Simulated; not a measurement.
# Complex band structure of Al₃InAs₄

Al₃InAs₄ in the monoclinic space group Pm, with a = 6.770 Å, b = 4.118 Å, c = 7.132 Å and β = 90.0°. The states were computed for this cell by PBE. Shown are waves along the normal of the (001) plane, without any component across it: on the right those that travel, on the left how fast the others decay. Energies count from the highest filled level.

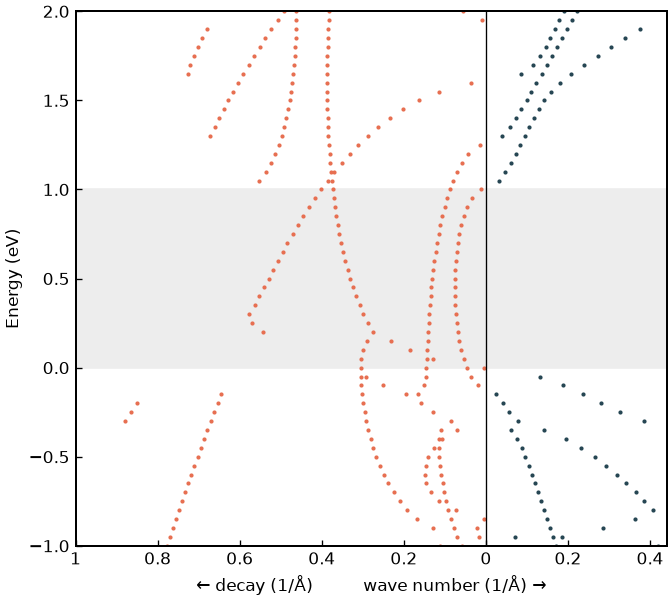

In the shaded range no wave travels along this direction; there every state dies off. The slowest one falls off by a factor e over 13.2 Å where it decays the fastest, 0.5 eV above the lower edge of that range. The chance to tunnel goes with the square of the amplitude: a layer 2.0 nm thick passes of the order of exp(−2 × 0.08 × 20) = 0.05 of the waves at that energy. PBE makes the gap too small as a rule, and with it the decay. Whether Al₃InAs₄ takes this structure at room conditions isn't tested here.

The run (SCF and transmission, PBE, Al3InAs4, 8 atoms, k-mesh 4×6×4, cutoff 420 eV) took 2.4 min on 2 threads of Arm Neoverse N1, shared host.
